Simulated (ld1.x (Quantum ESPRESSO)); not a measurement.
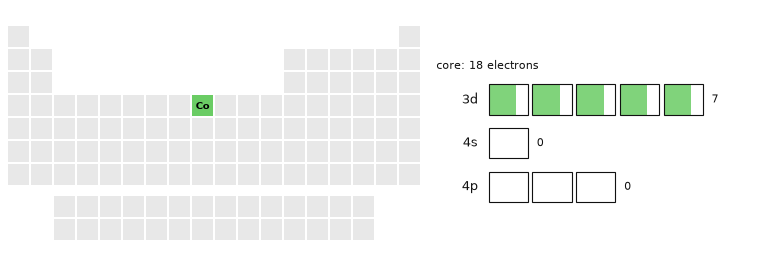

Fig. 1: Left, the place of cobalt in the periodic table; right, the valence shells of the reference configuration: a box for each of the 2l + 1 orbitals, shaded by the share of the shell that is filled, with the electron count at the right.

**Run report: Co, pseudopotential generation**

Cobalt (Co, Z = 27), core [Ar], reference valence 3d7 4s0 4p0 (an ion of charge +2), valence charge 9. Level asked for: RRKJ potential, PBE, fully relativistic, made with ld1.x (Quantum ESPRESSO) 7.5.

**The input**
```
 &input
   title='Co', zed=27., rel=2, dft='PBE', iswitch=3,
   config='[Ar] 3d7 4s0 4p0', rel_dist='average',
   nld=5, rlderiv=3.00, eminld=-4.0, emaxld=5.0, deld=0.02
 /
 &inputp
   pseudotype=2, tm=.false., lloc=-1, rcloc=1.80,
   nlcc=.false.,
   file_pseudopw='Co.UPF', file_wfcaegen='ae.wfc', file_wfcncgen='nc.wfc', file_beta='beta', file_chi='chi'
 /
3
4S  1  0   0.00   0.00  2.15  2.15  0.0
4P  2  1   0.00   0.00  2.75  2.75  0.0
3D  3  2   7.00   0.00  0.90  0.90  0.0
 &test
   configts(1)='3d7 4s0 4p0'
 /
```

Launched with:
```bash
ld1.x < Co.in > Co.out
```

**The program's output**
```
     Program LD1 v.7.5
     --------------------------- All-electron run ----------------------------

     Co
     dirac relativistic calculation

     atomic number is 27.00
     dft =PBE   lsd =0 sic =0 latt =0  beta=0.20 tr2=1.0E-14
     Exchange-correlation= PBE
                           (   1   4   3   4   0   0   0)
     mesh =1193 r(mesh) =  99.89935 a.u. xmin = -7.00 dx = 0.01250
     1 Ry =  13.60569312 eV, c = 137.03599908

     n l j   nl                  e(Ry)          e(Ha)          e(eV)
     Spin orbit split results
     1 0 0.5 1S 1( 2.00)      -559.3718      -279.6859     -7610.6414
     2 0 0.5 2S 1( 2.00)       -67.4361       -33.7181      -917.5153
     2 1 0.5 2P 1( 2.00)       -58.6844       -29.3422      -798.4421
     2 1 1.5 2P 1( 4.00)       -57.5946       -28.7973      -783.6149
     3 0 0.5 3S 1( 2.00)        -8.9267        -4.4634      -121.4540
     3 1 0.5 3P 1( 2.00)        -6.3175        -3.1588       -85.9543
     3 1 1.5 3P 1( 4.00)        -6.1817        -3.0909       -84.1069
     3 2 1.5 3D 1( 2.80)        -1.9978        -0.9989       -27.1816
     3 2 2.5 3D 1( 4.20)        -1.9833        -0.9916       -26.9836
     4 0 0.5 4S 1( 0.00)        -1.5386        -0.7693       -20.9331
     4 1 0.5 4P 1( 0.00)        -1.0850        -0.5425       -14.7625
     4 1 1.5 4P 1( 0.00)        -1.0751        -0.5375       -14.6270
     Averaged results
     1 0     1S 1( 2.00)      -559.3718      -279.6859     -7610.6414
     2 0     2S 1( 2.00)       -67.4361       -33.7181      -917.5153
     2 1     2P 1( 6.00)       -57.9579       -28.9789      -788.5573
     3 0     3S 1( 2.00)        -8.9267        -4.4634      -121.4540
     3 1     3P 1( 6.00)        -6.2270        -3.1135       -84.7227
     3 2     3D 1( 7.00)        -1.9891        -0.9945       -27.0628
     4 0     4S 1( 0.00)        -1.5386        -0.7693       -20.9331
     4 1     4P 1( 0.00)        -1.0784        -0.5392       -14.6721

     final scf error:  6.6E-15 reached in  31 iterations

     Etot =   -2784.463674 Ry,   -1392.231837 Ha,  -37884.558258 eV

     Ekin =    2826.325789 Ry,    1413.162894 Ha,   38454.121346 eV
     Encl =   -6641.979041 Ry,   -3320.989521 Ha,  -90368.728566 eV
     Eh   =    1149.109021 Ry,     574.554511 Ha,   15634.424709 eV
     Exc  =    -117.919442 Ry,     -58.959721 Ha,   -1604.375747 eV

     normalization and overlap integrals

     s(1S/1S) =  1.000000  <r> =   0.0562  <r2> =    0.0042  r(max) =   0.0366
     s(2S/2S) =  1.000000  <r> =   0.2552  <r2> =    0.0770  r(max) =   0.2131
     s(2P/2P) =  1.000000  <r> =   0.2228  <r2> =    0.0611  r(max) =   0.1702
     s(2P/2P) =  1.000000  <r> =   0.2259  <r2> =    0.0627  r(max) =   0.1723
     s(3S/3S) =  1.000000  <r> =   0.7743  <r2> =    0.6924  r(max) =   0.6731
     s(3P/3P) =  1.000000  <r> =   0.8099  <r2> =    0.7741  r(max) =   0.6731
     s(3P/3P) =  1.000000  <r> =   0.8196  <r2> =    0.7926  r(max) =   0.6816
     s(3D/3D) =  1.000000  <r> =   1.0183  <r2> =    1.3514  r(max) =   0.6648
     s(3D/3D) =  1.000000  <r> =   1.0237  <r2> =    1.3659  r(max) =   0.6731
     s(4S/4S) =  1.000000  <r> =   2.4231  <r2> =    6.6628  r(max) =   2.0994
     s(4P/4P) =  1.000000  <r> =   2.8879  <r2> =    9.5002  r(max) =   2.5009
     s(4P/4P) =  1.000000  <r> =   2.9119  <r2> =    9.6552  r(max) =   2.5009

     ------------------------ End of All-electron run ------------------------

     --------------------- Generating NC pseudopotential ---------------------

      Generating local potential from pseudized AE potential:
      Matching radius rcloc =   1.8000

      Local pseudo, rcloc= 1.785 Estimated cut-off energy=     7.25 Ry

     Fully relativistic calculation: |psi|^2

     Wfc 4S LC norm =  0.99995027 SC norm =  0.00004806 missing  0.00000167

     Wfc 4P LC norm =  0.99996409 SC norm =  0.00003556 missing  0.00000035

     Wfc 4P LC norm =  0.99996451 SC norm =  0.00003176 missing  0.00000373

     Wfc 3D LC norm =  0.99977990 SC norm =  0.00022009 missing  0.00000001

     Wfc 3D LC norm =  0.99978162 SC norm =  0.00021823 missing  0.00000015

      Wfc   4S  rcut= 2.126  Estimated cut-off energy=       27.35 Ry
     l=   0 Node at 0.60149511
      This function has    1 nodes for 0 < r <    2.126

 %%%%%%%%%%%%%%%%%%%%%%%%%%%%%%%%%%%%%%%%%%%%%%%%%%%%%%%%%%%%%%%%%%%%%%%%%%%%%%
     Error in routine compute_phi (1):
     phi has nodes before r_c
 %%%%%%%%%%%%%%%%%%%%%%%%%%%%%%%%%%%%%%%%%%%%%%%%%%%%%%%%%%%%%%%%%%%%%%%%%%%%%%

     stopping ...
```

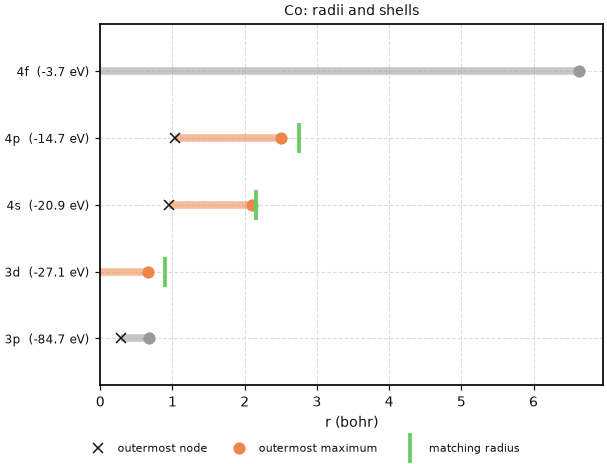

Fig. 2: Outer shells of the all-electron reference atom: each bar runs from the outermost node (or the nucleus) to the outermost maximum of u(r); the tick is the radius chosen for the pseudo-wave. Shells without a tick have no pseudo-wave of their own. Levels, nodes and maxima are from ld1.x, scalar-relativistic.

- Radii against the shells: 3d: 0.90 bohr, outside the maximum; 4s: 2.15 bohr, outside the maximum; 4p: 2.75 bohr, outside the maximum.

**What the run reported**

| quantity | value |
| --- | --- |
| outcome | ended with an error |
| hardware | 1 CPU thread, shared host |

**What went wrong**

The generator stopped with the message “compute_phi: phi has nodes before r_c”. In words: the RRKJ expansion in Bessel functions gave a pseudo-wave with a node inside its radius.

Timing: the calculation behind this lasted 0.14 s of wall time on one thread (processor not recorded).
